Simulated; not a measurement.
# CH4OZn···H2: what the fields show

Input

```
crystal:
  periodic: [false, false, false]
  atoms:
    - { symbol: Zn, position_ang: [0.0, 0.0, 0.0] }
    - { symbol: O, position_ang: [0.0, 0.0, 2.14] }
    - { symbol: H, position_ang: [-0.9095, -0.2814, 2.4771] }
    - { symbol: C, position_ang: [0.0, 0.0, -1.98] }
    - { symbol: H, position_ang: [0.2799, -1.0082, -2.3505] }
    - { symbol: H, position_ang: [-1.0131, 0.2617, -2.3505] }
    - { symbol: H, position_ang: [0.7332, 0.7465, -2.3505] }
    - { symbol: H, position_ang: [1.7677, 0.1562, 0.5897] }
    - { symbol: H, position_ang: [1.3676, 0.1208, 1.5381] }
basis:
  gaussian: { orbitals: def2-SVP }
hamiltonian:
  xc: hf
relax:
  f_tol: 0.15
  max_steps: 25
  restrain:
    - { distance: [0, 7], at: 2.77, k: 30.0 }
    - { distance: [8, 1], at: 2.21, k: 30.0 }
    - { distance: [0, 1], at: 1.79, k: 30.0 }
    - { distance: [8, 7], at: 0.66, k: 30.0 }
output:
  orbitals: {}
```

Launched as:

```sh
dft run input.yaml --threads 1 --pin off --max-ram 2048MiB --backend cpu --events-out ev --progress --plain --runs-dir out
```

The fields are those of the run's last geometry, not of the input's.

Not at a stationary point (largest force 1.6 eV/Å).

These are results of RHF/def2-SVP, not measurements.

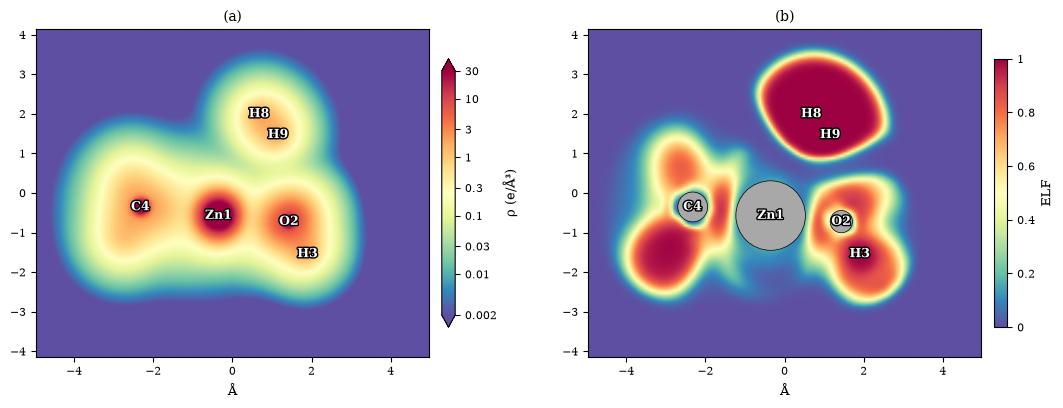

Figure 1. (a) electron density; (b) electron localisation function on the plane of atoms Zn1, O2 and H3. Grey discs cover the atomic cores in the ELF map.

Q: Interpret the plot.

A:
- The plane passes through Zn, O, H and C nuclei.
- Zn1···H9 (2.54 Å): the density falls to about 0.07 e/Å³ on the way; the ELF dips to about 0 between them.
- Zn–O (1.79 Å): ρ at the midpoint is about 0.83 e/Å³; the ELF peaks at about 0.85 in the valence shell of O, 0.6 Å from its nucleus, and is about 0.20 at the midpoint.
- C–Zn (1.98 Å): the density is about 0.71 e/Å³ at the midpoint; the ELF peaks at about 0.90 in the valence shell of C, 0.7 Å from its nucleus, and is about 0.50 at the midpoint.
- H–H (0.71 Å): ρ at the midpoint is about 1.9 e/Å³; the ELF peaks at about 1 between the atoms; a covalent bond by its length.
- O–H (0.94 Å): the density is about 3.7 e/Å³ at the midpoint; the ELF climbs to about 1 towards the hydrogen, as it does in any bond to H; a covalent bond by its length.
- The ELF also peaks beside O2, away from the bonds: lone-pair regions.

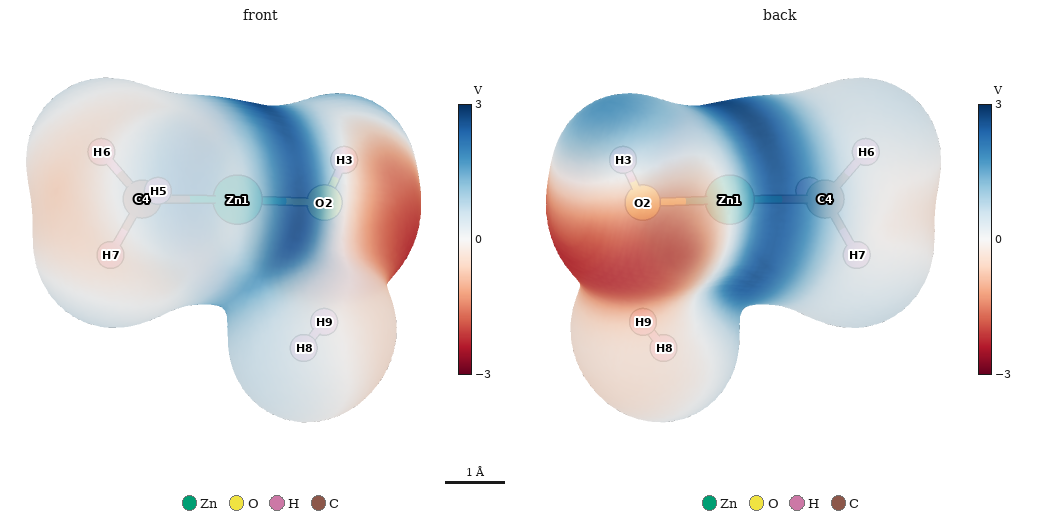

Figure 2. The electrostatic potential painted on the density surface at 0.002 e/bohr³, seen from the front and from behind; the colour scale runs from red (negative) to blue (positive).

Q: Which sites attract a positive test charge, and which a negative one?

A: A positive charge is drawn to the negative regions and a negative charge to the positive ones. The most negative region (about −2.2 V, or −51 kcal/mol for a unit charge) lies over O2, the most positive (about +2.7 V, or +62 kcal/mol for a unit charge) over Zn1. O2 is a likely acceptor of a hydrogen bond.

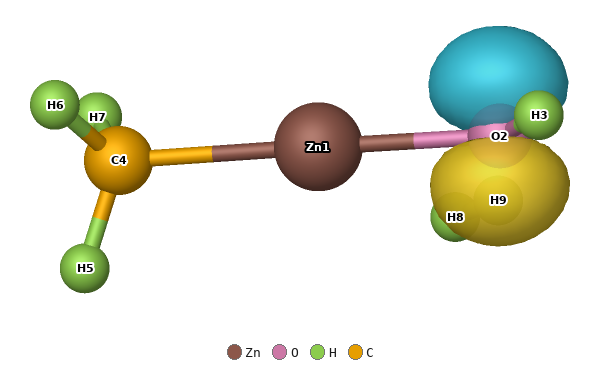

Figure 3. The HOMO−1 at ±0.3 Å⁻³ᐟ² (yellow and cyan are the two phases), seen from one side.

Q: Describe this orbital and give its energy.

A: It lies mainly on O2 (about 85 %) and Zn1 (about 10 %); largely a lone pair of O2. Its energy is −11.94 eV.

Timing: the run behind this (9 atoms in its input) took 18 s of wall time on one thread of Arm Neoverse V1, with a peak memory of 0.16 GiB. The host was shared, and the program was a development build.
